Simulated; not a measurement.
**YP₃: single-point calculation**

- system: YP₃ (4 atoms in the cell)
- method: DFT, PBE, plane waves, PAW, no spin polarisation

The structure was built on a prototype by a generator; it need not be a known phase. Figures and captions count atoms from 1; the log counts them from 0 in places.

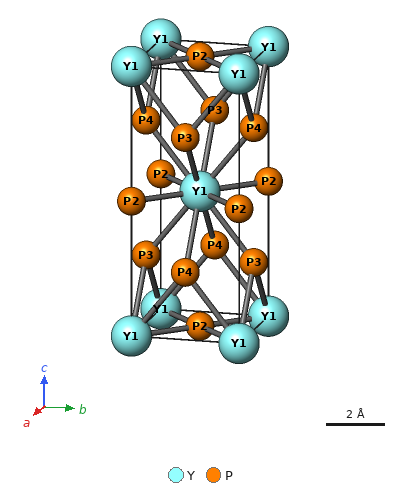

*The structure as given in the input (ball-and-stick view of the cell 2 times as large as that of the calculation, set on its symmetry axes, seen slightly off an axis; atoms are numbered from 1 in the order of the input).*

### Input
```yaml
crystal:
  lattice:
    - [-1.9303025829, 1.9303025829, 4.8228197578]
    - [1.9303025829, -1.9303025829, 4.8228197578]
    - [1.9303025829, 1.9303025829, -4.8228197578]
  atoms:
    - { symbol: "Y", position: [0.0, 0.0, 0.0] }
    - { symbol: P, position: [0.5, 0.5, 0.0] }
    - { symbol: P, position: [0.25, 0.75, 0.5] }
    - { symbol: P, position: [0.75, 0.25, 0.5] }
basis:
  ecutwfc: 420
kpoints:
  mp_grid: { grid: [16, 16, 16] }
hamiltonian:
  xc: pbe
scf:
  occupations: { method: fermi_dirac, width: 0.001 }
output:
  forces: true
  eigenvalues: true
  stress: true
```

Hardware: 1 thread of Arm Neoverse V2, 24 GiB of memory available, shared host.

Launch command:
```bash
dft run input.yaml --threads 1 --pin off --max-ram 2560MiB --backend cpu --events-out ev --progress --plain --runs-dir out
```

### Output
```
basis.fft_grid_basis auto: the FFT boxes are laid along the combinations [[1, 0, 1], [0, 1, 1], [0, 0, 1]] of the cell's own vectors, 3.861, 3.861 and 5.542 Å long. The dense box has 27×27×40 points. Along the cell's own vectors, as sized, it would have 40×40×40, 2.19 times as many. Of the 16 symmetry operations that the crystal satisfies within crystal.symmetry.tolerance (time reversal apart; of a slab, those that keep its plane) the dense box along the cell's own vectors carries 16, and the one as laid loses 12 of those. basis.fft_grid_basis: typed keeps the cell's own vectors: state it where this run's energies or levels are differenced outside the engine with another run's, or held beside a run that keeps those vectors.
Engine: dft, aarch64-unknown-linux-gnu
Pseudopotentials: kind: paw
Pseudopotential: Y, paw, valence charge 11, recommended cutoff 420 eV (normal), Y.paw
Pseudopotential: P, paw, valence charge 5, recommended cutoff 420 eV (normal), P.paw
Functional definition: PBE
  parameter kappa = 0.804
  parameter beta = 0.06672455060314922
  exchange = pbe_x(kappa = kappa, mu = beta*pi^2/3)
  correlation = pbe_c(beta = beta)
Crystal: 4 atoms, lattice volume = 71.881 Å³
Basis set: ecut = 420 eV, 1413 PW (Γ), FFT grids on a1+a3, a2+a3, a3, exchange–correlation on 54×54×80 points (8 copies of the dense FFT grid, shifted against one another)
Bands: 17, of which v1, the nominal top of the filled ones, is band 13 counted from 1 (12 counted from 0)
Symmetry: 16 space group operations
Space group: I4/mmm (ITA 139), of the structure as read, at distance tolerance 4.2e-5 Å
k-points: 349 of 4096
Non-local potential: Y, projectors of the file, l = 0: 3, l = 1: 2, l = 2: 2, l = 3: 1
Non-local potential: P, projectors of the file, l = 0: 2, l = 1: 2, l = 2: 2
PAW form: soft (Blöchl's): semilocal exchange-correlation on the pseudo side does not see the compensation charge
PAW one-centre angular grid: Y, 590 points (default); XC on 64 Gauss nodes
PAW one-centre angular grid: P, 110 points (default); XC on 64 Gauss nodes
Initial density: superposition of atomic densities (neutral atoms: chi_scale 0, normalization atom), corrected by the library's trained network
Initial wavefunctions: pseudopotential atomic-orbital guess
Functional: x = pbe(κ = 0.804, μ = 0.2195149727645171), c = pbe(β = 0.06672455060314922)
SCF iter   1: F=—  HF=-6117.222182 eV  |F-HF|=—  |Δ(HF+E_count)|=         —  Δρ=2.60e-3  dr2=6.32e-3  ethr=1.77e-3  ⟨swp⟩=6.3  Hψ=35330  notcnv=0
preconditioner: auto → none  [insulator: Δε(μ)=0.007 eV  Ē_g=7.449 eV  σ=0.001 eV  W_gap=0.74  n_scr=14 (ndim 8)  ℏωp=18.6 eV  f_vac=0.000  D(μ)=1.54/eV (n_scr^D=10)  ε∞_Penn≈7.2]
SCF iter   2: F=—  HF=-6117.220980 eV  |F-HF|=—  |Δ(HF+E_count)|=   1.20e-3  Δρ=1.14e-3  dr2=8.26e-4  ethr=2.43e-5  ⟨swp⟩=3.5  Hψ=13939  notcnv=0  defer=71
SCF iter   3: F=—  HF=-6117.221251 eV  |F-HF|=—  |Δ(HF+E_count)|=   2.71e-4  Δρ=2.52e-4  dr2=5.41e-5  ethr=3.18e-6  ⟨swp⟩=2.5  Hψ=9486  notcnv=0  defer=71
SCF iter   4: F=—  HF=-6117.221269 eV  |F-HF|=—  |Δ(HF+E_count)|=   1.84e-5  Δρ=7.81e-5  dr2=1.65e-6  ethr=2.08e-7  ⟨swp⟩=3.2  Hψ=10560  notcnv=0  defer=72
iter 5 did not close the SCF: its close was put off for the readings that it lacked (scf_convergence_deferred on its scf_iter line)
SCF iter   5: F=-6117.221273 eV  HF=-6117.221273 eV  |F-HF|=1.24e-8  |Δ(HF+E_count)|=   3.38e-6  Δρ=1.01e-5  dr2=5.36e-8  ethr=6.34e-9  ⟨swp⟩=2.0  Hψ=11394  notcnv=0  defer=71
SCF iter   6: F=-6117.221273 eV  HF=-6117.221273 eV  |F-HF|=2.29e-9  |Δ(HF+E_count)|=   1.79e-9  Δρ=2.46e-6  dr2=2.21e-9  ethr=2.06e-10  ⟨swp⟩=3.2  Hψ=23625  notcnv=0
SCF 1 converged in 6 iterations: F = -6117.221273 eV  dr2 = 2.21e-9
  greatest PAW one-centre occupation: 0.993 electrons in one spin orbital (limit 2), on the Y atom at site 0 (counted from 0), in its partial waves of l = 0
```

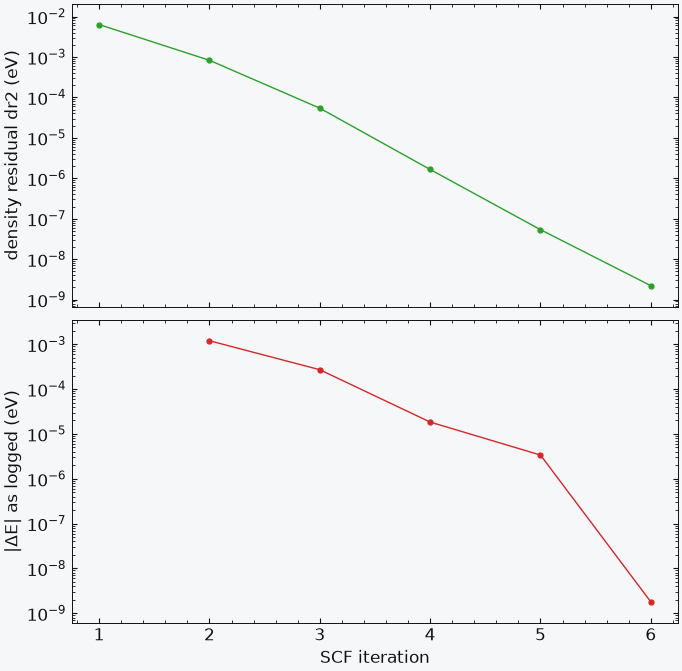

*Convergence of the self-consistent field: density residual dr2 and size of the energy change against the SCF iteration.*

The residual falls at every step.

```
SCF converged after 6 iterations
Free energy (F): -6117.221273 eV
Harris-Foulkes:  -6117.221273 eV  (|F-HF|=2.29e-9)
Internal energy: -6117.221268 eV  (E = F + TS)
E sigma→0 (E₀):  -6117.221270 eV
Entropy (-TS):   -0.000004 eV (-0.001 meV/atom)
Fermi energy:    10.664998 eV
--- Per-component energies (eV) ---
  E_band       = -34.073896
  E_kinetic    = 514.314076
  E_local      = -657.281669  (includes V_loc(G=0)·N_el)
  E_nonlocal   = 151.169791
  E_hartree    = 207.809661
  E_xc         = -358.163340
  E_vxc        = -382.188955  (∫ρ·V_xc dr)
  E_paw        = -4533.200692  (= ΣΔE_a)
  E_vpaw       = -75.707214  (= ΣTr[D̂ρ^β])
  E_aug_tail   = 0.000013  (compensation charges beyond the density's cutoff)
  E_ewald      = -1441.869109
  E_smearing   = -0.000004  (= −TS)
  E_closure    = 0.000000  (closes the sum)
  Σ components = -6117.221273   (vs F -6117.221273, Δ=0.00e0)
--- Forces (eV/Å), atoms counted from 1 ---
  atom   1  Y     -0.00000000     0.00000000    -0.00000000
  atom   2  P      0.00000000    -0.00000000     0.00000000
  atom   3  P     -0.00000000     0.00000000     0.00000000
  atom   4  P      0.00000000    -0.00000000     0.00000000
  max |Σ_I F_I| component: 6.94e-18 eV/Å
--- Stress (GPa, compression-positive) ---
       -0.062619       0.000000       0.000000
        0.000000      -0.062619       0.000000
        0.000000       0.000000       0.078071
  P = ⅓ Tr σ = -0.0157 GPa (-0.157 kbar)
--- Band table (eV; the first three rows and the last of 349) ---
  k-point 0: bands = ["-31.3191", "-11.4674", "-11.3407", "-11.3407", "-2.8608", "1.3644", "3.9980", "5.4393", "6.8089", "6.8089", "8.4533", "9.7859", "9.7859", "11.9050", "12.9364", "14.4804", "14.5117"]
  k-point 1: bands = ["-31.3182", "-11.4657", "-11.3515", "-11.3477", "-2.7822", "1.4172", "3.6698", "5.4100", "6.7719", "7.2628", "8.2056", "9.2982", "10.1492", "12.0513", "13.1622", "13.7118", "14.4995"]
  k-point 2: bands = ["-31.3158", "-11.4606", "-11.3807", "-11.3676", "-2.5514", "1.5507", "3.0165", "5.3204", "6.7017", "7.7930", "8.2904", "8.3950", "10.8862", "12.1960", "12.3943", "13.6996", "14.4003"]
  k-point 348: bands = ["-31.3188", "-11.5065", "-11.3428", "-11.3428", "-2.0130", "-0.3245", "3.7241", "6.8733", "6.8733", "7.8996", "10.3696", "10.9012", "10.9012", "11.1201", "11.2361", "12.2891", "12.2891"]
```

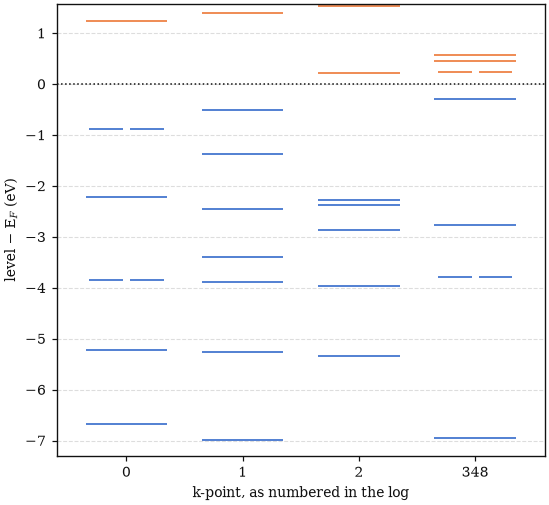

*Kohn–Sham levels near the Fermi level (dotted) at the few k-points that the log prints; levels within 0.02 eV of each other stand side by side.*

The system is metallic on the full mesh.

### Key numbers

| quantity | value |
| --- | --- |
| outcome | converged |
| space group (tolerance 0.01 Å) | I4/mmm (139) |
| electrons treated | 26 |
| free energy | −6117.2213 eV |
| Fermi energy | 10.665 eV |
| gap on the k-point mesh | none (metallic) |
| pressure | −0.02 GPa |
| largest force (length of the vector) | under 0.001 eV/Å |
| wall time | 20 s |
| peak memory | 0.59 GiB |

Settings chosen away from the usual ones: scf.occupations.method set to fermi_dirac (from gaussian); scf.occupations.width set to 0.001 (from 0.1).
